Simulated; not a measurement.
Molecular dynamics of Si$_{3}$H$_{7}$ClO (part 1 of 3)

- system: Si$_{3}$H$_{7}$ClO
- method: RKS B3LYP-D4/STO-3G

It belongs to a series of runs on one base structure; here: dynamics from the highest image of the converged band. Figures and captions count atoms from 1; the log counts them from 0 in places.

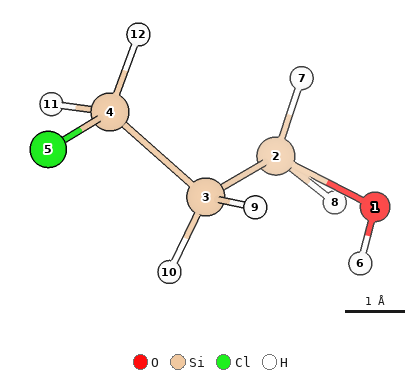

The starting structure (ball-and-stick view, seen at a tilt; atoms are numbered from 1 in the order of the input). Bond lengths as drawn: Cl–Si 2.12 Å, H–O 1.03 Å, H–Si 1.45 to 1.58 Å, O–Si 1.92 Å and Si–Si 2.26 to 2.29 Å.

**The input**
```yaml
crystal:
  periodic: [false, false, false]
  atoms:
    - { symbol: O, position_ang: [-1.432555, 2.179163, 1.517431] }
    - { symbol: Si, position_ang: [-1.046523, 0.308782, 1.330392] }
    - { symbol: Si, position_ang: [0.009659, 0.157401, -0.6911] }
    - { symbol: Si, position_ang: [1.341651, -1.664565, -0.819522] }
    - { symbol: Cl, position_ang: [2.360217, -1.745093, -2.680413] }
    - { symbol: H, position_ang: [-1.808709, 2.442094, 0.594557] }
    - { symbol: H, position_ang: [0.067007, 0.266198, 2.278146] }
    - { symbol: H, position_ang: [-2.281793, 1.195135, 1.776452] }
    - { symbol: H, position_ang: [0.822641, 1.328052, -0.954796] }
    - { symbol: H, position_ang: [-0.937338, 0.078513, -1.782047] }
    - { symbol: H, position_ang: [0.604792, -2.90837, -0.727392] }
    - { symbol: H, position_ang: [2.377852, -1.692412, 0.19219] }
basis:
  gaussian: { orbitals: STO-3G }
hamiltonian:
  xc: b3lyp
  dispersion: d4
md:
  timestep: 0.5
  n_steps: 200
  ensemble: nve
  temperature: 300.0
  initial_velocities: maxwell_boltzmann
  seed: 8975
```

Command:
```bash
dft run input.yaml --threads 1 --pin off --max-ram 2048MiB --backend cpu --events-out ev --progress --plain --runs-dir out
```

**What the program printed**
```
Engine: dft, x86_64-unknown-linux-gnu
Functional definition: B3LYP
  parameter a0 = 0.2
  parameter ax = 0.72
  parameter ac = 0.81
  exchange = (1 - a0 - ax)*slater_x + ax*b88_x + a0*exact_x
  correlation = (1 - ac)*vwn_rpa_c + ac*lyp_c
620 factors; integrals over basis functions are off by at most 1.2e-5 eV
mean field evaluation 1: about -37873.5092 eV, gradient 2.9e1 eV
mean field evaluation 2: about -37867.5690 eV, gradient 5.5e1 eV
mean field evaluation 4: about -37876.6880 eV, gradient 2.2e0 eV
mean field evaluation 8: about -37876.6835 eV, gradient 4.9e-2 eV
mean field -37876.68348456 eV, -1391.9424443195 hartree, gradient 1.7e-5 eV, S^2 0.000000; 0 other end points of the search recorded, 0 dependent functions left out
the calculation of the forces begins
reference -37876.68371211 eV, -1391.9424526815 hartree; 37, 37 occupied and 11, 11 virtual orbitals, 620 factors
md step     0: t =     0.00 fs  T =   300.0 K  F+E_penalty+E_count = -37877.20089786 eV  E_kin = 0.387780 eV  conserved = -37876.81311786 eV  (23 SCF iters)
these checks for a lower state are left out or cut short: starts, cluster_reference, orbital_swaps, neighbouring_geometries, increment
620 factors; integrals over basis functions are off by at most 1.2e-5 eV
mean field evaluation 16: about -37876.6964 eV, gradient 5.9e-1 eV
mean field -37876.67730478 eV, -1391.9422172165 hartree, gradient 9.7e-6 eV, S^2 0.000000; 0 other end points of the search recorded, 0 dependent functions left out
the calculation of the forces begins
reference -37876.67753239 eV, -1391.9422255813 hartree; 37, 37 occupied and 11, 11 virtual orbitals, 620 factors
md step     1: t =     0.50 fs  T =   295.9 K  F+E_penalty+E_count = -37877.19542938 eV  E_kin = 0.382420 eV  conserved = -37876.81300915 eV  (27 SCF iters, 3 dispersion substeps)
[... from here on the SCF iterations and repeated set-up lines of each step are left out, up to the last step ...]
md step     2: t =     1.00 fs  T =   284.9 K  F+E_penalty+E_count = -37877.18101931 eV  E_kin = 0.368220 eV  conserved = -37876.81279894 eV  (27 SCF iters, 3 dispersion substeps)
md step     3: t =     1.50 fs  T =   269.5 K  F+E_penalty+E_count = -37877.16084650 eV  E_kin = 0.348292 eV  conserved = -37876.81255432 eV  (27 SCF iters, 3 dispersion substeps)
md step     4: t =     2.00 fs  T =   252.4 K  F+E_penalty+E_count = -37877.13865853 eV  E_kin = 0.326314 eV  conserved = -37876.81234494 eV  (27 SCF iters, 3 dispersion substeps)
md step     5: t =     2.50 fs  T =   236.3 K  F+E_penalty+E_count = -37877.11769658 eV  E_kin = 0.305483 eV  conserved = -37876.81221350 eV  (27 SCF iters, 3 dispersion substeps)
md step     6: t =     3.00 fs  T =   222.7 K  F+E_penalty+E_count = -37877.10002543 eV  E_kin = 0.287862 eV  conserved = -37876.81216326 eV  (27 SCF iters, 3 dispersion substeps)
md step     7: t =     3.50 fs  T =   212.2 K  F+E_penalty+E_count = -37877.08647359 eV  E_kin = 0.274308 eV  conserved = -37876.81216525 eV  (27 SCF iters, 3 dispersion substeps)
md step     8: t =     4.00 fs  T =   204.9 K  F+E_penalty+E_count = -37877.07705083 eV  E_kin = 0.264866 eV  conserved = -37876.81218511 eV  (27 SCF iters, 3 dispersion substeps)
md step     9: t =     4.50 fs  T =   200.6 K  F+E_penalty+E_count = -37877.07148091 eV  E_kin = 0.259281 eV  conserved = -37876.81220002 eV  (27 SCF iters, 3 dispersion substeps)
md step    10: t =     5.00 fs  T =   199.1 K  F+E_penalty+E_count = -37877.06955866 eV  E_kin = 0.257353 eV  conserved = -37876.81220571 eV  (27 SCF iters, 3 dispersion substeps)
md step    11: t =     5.50 fs  T =   200.4 K  F+E_penalty+E_count = -37877.07122679 eV  E_kin = 0.259015 eV  conserved = -37876.81221143 eV  (27 SCF iters, 3 dispersion substeps)
md step    12: t =     6.00 fs  T =   204.4 K  F+E_penalty+E_count = -37877.07644599 eV  E_kin = 0.264216 eV  conserved = -37876.81222966 eV  (27 SCF iters, 3 dispersion substeps)
md step    13: t =     6.50 fs  T =   211.0 K  F+E_penalty+E_count = -37877.08500054 eV  E_kin = 0.272729 eV  conserved = -37876.81227146 eV  (27 SCF iters, 3 dispersion substeps)
md step    14: t =     7.00 fs  T =   219.7 K  F+E_penalty+E_count = -37877.09634090 eV  E_kin = 0.283998 eV  conserved = -37876.81234242 eV  (27 SCF iters, 3 dispersion substeps)
md step    15: t =     7.50 fs  T =   229.8 K  F+E_penalty+E_count = -37877.10951912 eV  E_kin = 0.297076 eV  conserved = -37876.81244337 eV  (27 SCF iters, 3 dispersion substeps)
md step    16: t =     8.00 fs  T =   240.3 K  F+E_penalty+E_count = -37877.12321948 eV  E_kin = 0.310648 eV  conserved = -37876.81257131 eV  (27 SCF iters, 3 dispersion substeps)
md step    17: t =     8.50 fs  T =   250.0 K  F+E_penalty+E_count = -37877.13587505 eV  E_kin = 0.323157 eV  conserved = -37876.81271839 eV  (23 SCF iters, 3 dispersion substeps)
md step    18: t =     9.00 fs  T =   257.6 K  F+E_penalty+E_count = -37877.14588122 eV  E_kin = 0.333015 eV  conserved = -37876.81286572 eV  (26 SCF iters, 3 dispersion substeps)
md step    19: t =     9.50 fs  T =   262.3 K  F+E_penalty+E_count = -37877.15197920 eV  E_kin = 0.339008 eV  conserved = -37876.81297114 eV  (26 SCF iters, 3 dispersion substeps)
md step    20: t =    10.00 fs  T =   263.8 K  F+E_penalty+E_count = -37877.15395556 eV  E_kin = 0.341001 eV  conserved = -37876.81295427 eV  (25 SCF iters, 3 dispersion substeps)
md step    21: t =    10.50 fs  T =   263.9 K  F+E_penalty+E_count = -37877.15377765 eV  E_kin = 0.341063 eV  conserved = -37876.81271478 eV  (25 SCF iters, 3 dispersion substeps)
md step    22: t =    11.00 fs  T =   266.6 K  F+E_penalty+E_count = -37877.15679526 eV  E_kin = 0.344583 eV  conserved = -37876.81221250 eV  (25 SCF iters, 3 dispersion substeps)
md step    23: t =    11.50 fs  T =   278.5 K  F+E_penalty+E_count = -37877.17166068 eV  E_kin = 0.360042 eV  conserved = -37876.81161906 eV  (25 SCF iters, 3 dispersion substeps)
md step    24: t =    12.00 fs  T =   306.2 K  F+E_penalty+E_count = -37877.20713254 eV  E_kin = 0.395787 eV  conserved = -37876.81134540 eV  (26 SCF iters, 3 dispersion substeps)
md step    25: t =    12.50 fs  T =   351.6 K  F+E_penalty+E_count = -37877.26621064 eV  E_kin = 0.454449 eV  conserved = -37876.81176208 eV  (25 SCF iters, 3 dispersion substeps)
md step    26: t =    13.00 fs  T =   409.3 K  F+E_penalty+E_count = -37877.34180052 eV  E_kin = 0.528997 eV  conserved = -37876.81280351 eV  (25 SCF iters, 3 dispersion substeps)
md step    27: t =    13.50 fs  T =   467.5 K  F+E_penalty+E_count = -37877.41826145 eV  E_kin = 0.604321 eV  conserved = -37876.81393997 eV  (25 SCF iters, 3 dispersion substeps)
md step    28: t =    14.00 fs  T =   513.9 K  F+E_penalty+E_count = -37877.47881381 eV  E_kin = 0.664217 eV  conserved = -37876.81459660 eV  (25 SCF iters, 3 dispersion substeps)
md step    29: t =    14.50 fs  T =   540.9 K  F+E_penalty+E_count = -37877.51373501 eV  E_kin = 0.699185 eV  conserved = -37876.81455031 eV  (26 SCF iters, 3 dispersion substeps)
md step    30: t =    15.00 fs  T =   549.2 K  F+E_penalty+E_count = -37877.52385505 eV  E_kin = 0.709900 eV  conserved = -37876.81395534 eV  (26 SCF iters, 3 dispersion substeps)
md step    31: t =    15.50 fs  T =   545.7 K  F+E_penalty+E_count = -37877.51851676 eV  E_kin = 0.705388 eV  conserved = -37876.81312894 eV  (26 SCF iters, 3 dispersion substeps)
md step    32: t =    16.00 fs  T =   540.4 K  F+E_penalty+E_count = -37877.51087496 eV  E_kin = 0.698519 eV  conserved = -37876.81235616 eV  (26 SCF iters, 3 dispersion substeps)
md step    33: t =    16.50 fs  T =   542.8 K  F+E_penalty+E_count = -37877.51342857 eV  E_kin = 0.701603 eV  conserved = -37876.81182595 eV  (26 SCF iters, 3 dispersion substeps)
md step    34: t =    17.00 fs  T =   559.6 K  F+E_penalty+E_count = -37877.53494674 eV  E_kin = 0.723305 eV  conserved = -37876.81164142 eV  (26 SCF iters, 3 dispersion substeps)
md step    35: t =    17.50 fs  T =   593.3 K  F+E_penalty+E_count = -37877.57870500 eV  E_kin = 0.766849 eV  conserved = -37876.81185647 eV  (22 SCF iters, 3 dispersion substeps)
md step    36: t =    18.00 fs  T =   641.4 K  F+E_penalty+E_count = -37877.64158375 eV  E_kin = 0.829105 eV  conserved = -37876.81247836 eV  (26 SCF iters, 3 dispersion substeps)
md step    37: t =    18.50 fs  T =   696.7 K  F+E_penalty+E_count = -37877.71396464 eV  E_kin = 0.900529 eV  conserved = -37876.81343566 eV  (25 SCF iters, 3 dispersion substeps)
md step    38: t =    19.00 fs  T =   747.7 K  F+E_penalty+E_count = -37877.78095728 eV  E_kin = 0.966448 eV  conserved = -37876.81450949 eV  (25 SCF iters, 3 dispersion substeps)
md step    39: t =    19.50 fs  T =   781.9 K  F+E_penalty+E_count = -37877.82595818 eV  E_kin = 1.010680 eV  conserved = -37876.81527795 eV  (25 SCF iters, 3 dispersion substeps)
md step    40: t =    20.00 fs  T =   790.6 K  F+E_penalty+E_count = -37877.83718957 eV  E_kin = 1.021990 eV  conserved = -37876.81519982 eV  (25 SCF iters, 3 dispersion substeps)
md step    41: t =    20.50 fs  T =   774.9 K  F+E_penalty+E_count = -37877.81564524 eV  E_kin = 1.001649 eV  conserved = -37876.81399639 eV  (25 SCF iters, 3 dispersion substeps)
md step    42: t =    21.00 fs  T =   747.7 K  F+E_penalty+E_count = -37877.77868545 eV  E_kin = 0.966495 eV  conserved = -37876.81219035 eV  (25 SCF iters, 3 dispersion substeps)
md step    43: t =    21.50 fs  T =   727.9 K  F+E_penalty+E_count = -37877.75198752 eV  E_kin = 0.940918 eV  conserved = -37876.81106922 eV  (25 SCF iters, 3 dispersion substeps)
md step    44: t =    22.00 fs  T =   727.0 K  F+E_penalty+E_count = -37877.75132562 eV  E_kin = 0.939780 eV  conserved = -37876.81154595 eV  (25 SCF iters, 3 dispersion substeps)
md step    45: t =    22.50 fs  T =   740.3 K  F+E_penalty+E_count = -37877.76999306 eV  E_kin = 0.956860 eV  conserved = -37876.81313302 eV  (25 SCF iters, 3 dispersion substeps)
md step    46: t =    23.00 fs  T =   751.1 K  F+E_penalty+E_count = -37877.78543403 eV  E_kin = 0.970907 eV  conserved = -37876.81452714 eV  (25 SCF iters, 3 dispersion substeps)
md step    47: t =    23.50 fs  T =   744.7 K  F+E_penalty+E_count = -37877.77748446 eV  E_kin = 0.962569 eV  conserved = -37876.81491553 eV  (25 SCF iters, 3 dispersion substeps)
md step    48: t =    24.00 fs  T =   716.5 K  F+E_penalty+E_count = -37877.74047146 eV  E_kin = 0.926102 eV  conserved = -37876.81436935 eV  (25 SCF iters, 3 dispersion substeps)
md step    49: t =    24.50 fs  T =   672.6 K  F+E_penalty+E_count = -37877.68282826 eV  E_kin = 0.869443 eV  conserved = -37876.81338563 eV  (25 SCF iters, 3 dispersion substeps)
md step    50: t =    25.00 fs  T =   624.8 K  F+E_penalty+E_count = -37877.61999806 eV  E_kin = 0.807582 eV  conserved = -37876.81241637 eV  (25 SCF iters, 3 dispersion substeps)
md step    51: t =    25.50 fs  T =   584.6 K  F+E_penalty+E_count = -37877.56743725 eV  E_kin = 0.755713 eV  conserved = -37876.81172446 eV  (25 SCF iters, 3 dispersion substeps)
md step    52: t =    26.00 fs  T =   560.8 K  F+E_penalty+E_count = -37877.53626952 eV  E_kin = 0.724841 eV  conserved = -37876.81142898 eV  (25 SCF iters, 3 dispersion substeps)
md step    53: t =    26.50 fs  T =   556.7 K  F+E_penalty+E_count = -37877.53118527 eV  E_kin = 0.719607 eV  conserved = -37876.81157819 eV  (23 SCF iters, 3 dispersion substeps)
md step    54: t =    27.00 fs  T =   570.5 K  F+E_penalty+E_count = -37877.54957233 eV  E_kin = 0.737390 eV  conserved = -37876.81218281 eV  (25 SCF iters, 3 dispersion substeps)
md step    55: t =    27.50 fs  T =   594.4 K  F+E_penalty+E_count = -37877.58148946 eV  E_kin = 0.768317 eV  conserved = -37876.81317217 eV  (25 SCF iters, 3 dispersion substeps)
md step    56: t =    28.00 fs  T =   616.5 K  F+E_penalty+E_count = -37877.61114490 eV  E_kin = 0.796856 eV  conserved = -37876.81428876 eV  (25 SCF iters, 3 dispersion substeps)
md step    57: t =    28.50 fs  T =   623.8 K  F+E_penalty+E_count = -37877.62132317 eV  E_kin = 0.806314 eV  conserved = -37876.81500870 eV  (25 SCF iters, 3 dispersion substeps)
md step    58: t =    29.00 fs  T =   608.8 K  F+E_penalty+E_count = -37877.60161557 eV  E_kin = 0.786928 eV  conserved = -37876.81468727 eV  (25 SCF iters, 3 dispersion substeps)
md step    59: t =    29.50 fs  T =   576.1 K  F+E_penalty+E_count = -37877.55774667 eV  E_kin = 0.744621 eV  conserved = -37876.81312536 eV  (25 SCF iters, 3 dispersion substeps)
md step    60: t =    30.00 fs  T =   543.3 K  F+E_penalty+E_count = -37877.51349263 eV  E_kin = 0.702273 eV  conserved = -37876.81121915 eV  (24 SCF iters, 3 dispersion substeps)
md step    61: t =    30.50 fs  T =   530.9 K  F+E_penalty+E_count = -37877.49683003 eV  E_kin = 0.686276 eV  conserved = -37876.81055388 eV  (23 SCF iters, 3 dispersion substeps)
md step    62: t =    31.00 fs  T =   545.8 K  F+E_penalty+E_count = -37877.51728526 eV  E_kin = 0.705542 eV  conserved = -37876.81174339 eV  (24 SCF iters, 3 dispersion substeps)
md step    63: t =    31.50 fs  T =   575.3 K  F+E_penalty+E_count = -37877.55736759 eV  E_kin = 0.743685 eV  conserved = -37876.81368245 eV  (23 SCF iters, 3 dispersion substeps)
md step    64: t =    32.00 fs  T =   598.1 K  F+E_penalty+E_count = -37877.58801364 eV  E_kin = 0.773126 eV  conserved = -37876.81488811 eV  (24 SCF iters, 3 dispersion substeps)
md step    65: t =    32.50 fs  T =   599.8 K  F+E_penalty+E_count = -37877.59017262 eV  E_kin = 0.775309 eV  conserved = -37876.81486358 eV  (25 SCF iters, 3 dispersion substeps)
md step    66: t =    33.00 fs  T =   579.6 K  F+E_penalty+E_count = -37877.56314603 eV  E_kin = 0.749131 eV  conserved = -37876.81401466 eV  (25 SCF iters, 3 dispersion substeps)
md step    67: t =    33.50 fs  T =   546.6 K  F+E_penalty+E_count = -37877.51947111 eV  E_kin = 0.706536 eV  conserved = -37876.81293474 eV  (25 SCF iters, 3 dispersion substeps)
md step    68: t =    34.00 fs  T =   513.7 K  F+E_penalty+E_count = -37877.47600122 eV  E_kin = 0.663969 eV  conserved = -37876.81203202 eV  (25 SCF iters, 3 dispersion substeps)
md step    69: t =    34.50 fs  T =   491.9 K  F+E_penalty+E_count = -37877.44730850 eV  E_kin = 0.635813 eV  conserved = -37876.81149502 eV  (25 SCF iters, 3 dispersion substeps)
md step    70: t =    35.00 fs  T =   488.1 K  F+E_penalty+E_count = -37877.44230489 eV  E_kin = 0.630908 eV  conserved = -37876.81139701 eV  (25 SCF iters, 3 dispersion substeps)
md step    71: t =    35.50 fs  T =   503.7 K  F+E_penalty+E_count = -37877.46283579 eV  E_kin = 0.651078 eV  conserved = -37876.81175730 eV  (25 SCF iters, 3 dispersion substeps)
md step    72: t =    36.00 fs  T =   534.4 K  F+E_penalty+E_count = -37877.50333503 eV  E_kin = 0.690799 eV  conserved = -37876.81253617 eV  (23 SCF iters, 3 dispersion substeps)
md step    73: t =    36.50 fs  T =   570.9 K  F+E_penalty+E_count = -37877.55158164 eV  E_kin = 0.737999 eV  conserved = -37876.81358229 eV  (25 SCF iters, 3 dispersion substeps)
md step    74: t =    37.00 fs  T =   601.0 K  F+E_penalty+E_count = -37877.59137729 eV  E_kin = 0.776826 eV  conserved = -37876.81455160 eV  (25 SCF iters, 3 dispersion substeps)
md step    75: t =    37.50 fs  T =   613.6 K  F+E_penalty+E_count = -37877.60810919 eV  E_kin = 0.793183 eV  conserved = -37876.81492569 eV  (25 SCF iters, 3 dispersion substeps)
md step    76: t =    38.00 fs  T =   605.2 K  F+E_penalty+E_count = -37877.59658701 eV  E_kin = 0.782304 eV  conserved = -37876.81428332 eV  (25 SCF iters, 3 dispersion substeps)
md step    77: t =    38.50 fs  T =   583.3 K  F+E_penalty+E_count = -37877.56684504 eV  E_kin = 0.754036 eV  conserved = -37876.81280936 eV  (25 SCF iters, 3 dispersion substeps)
md step    78: t =    39.00 fs  T =   564.2 K  F+E_penalty+E_count = -37877.54073931 eV  E_kin = 0.729237 eV  conserved = -37876.81150187 eV  (25 SCF iters, 3 dispersion substeps)
md step    79: t =    39.50 fs  T =   561.6 K  F+E_penalty+E_count = -37877.53727602 eV  E_kin = 0.725867 eV  conserved = -37876.81140942 eV  (25 SCF iters, 3 dispersion substeps)
md step    80: t =    40.00 fs  T =   576.6 K  F+E_penalty+E_count = -37877.55783297 eV  E_kin = 0.745312 eV  conserved = -37876.81252096 eV  (25 SCF iters, 3 dispersion substeps)
md step    81: t =    40.50 fs  T =   597.6 K  F+E_penalty+E_count = -37877.58626774 eV  E_kin = 0.772420 eV  conserved = -37876.81384798 eV  (25 SCF iters, 3 dispersion substeps)
md step    82: t =    41.00 fs  T =   609.9 K  F+E_penalty+E_count = -37877.60284243 eV  E_kin = 0.788305 eV  conserved = -37876.81453710 eV  (25 SCF iters, 3 dispersion substeps)
md step    83: t =    41.50 fs  T =   605.3 K  F+E_penalty+E_count = -37877.59688978 eV  E_kin = 0.782427 eV  conserved = -37876.81446302 eV  (25 SCF iters, 3 dispersion substeps)
md step    84: t =    42.00 fs  T =   584.4 K  F+E_penalty+E_count = -37877.56935508 eV  E_kin = 0.755416 eV  conserved = -37876.81393913 eV  (25 SCF iters, 3 dispersion substeps)
md step    85: t =    42.50 fs  T =   553.3 K  F+E_penalty+E_count = -37877.52853617 eV  E_kin = 0.715249 eV  conserved = -37876.81328758 eV  (25 SCF iters, 3 dispersion substeps)
md step    86: t =    43.00 fs  T =   520.2 K  F+E_penalty+E_count = -37877.48513297 eV  E_kin = 0.672441 eV  conserved = -37876.81269170 eV  (25 SCF iters, 3 dispersion substeps)
```

The B3LYP-D4/STO-3G dynamics run behind this (12 atoms in its input) took 12 min (wall time) on one thread of Intel Xeon at 2.7 GHz, with a peak memory of 0.14 GiB. The host was shared with other jobs. The program was a development build.
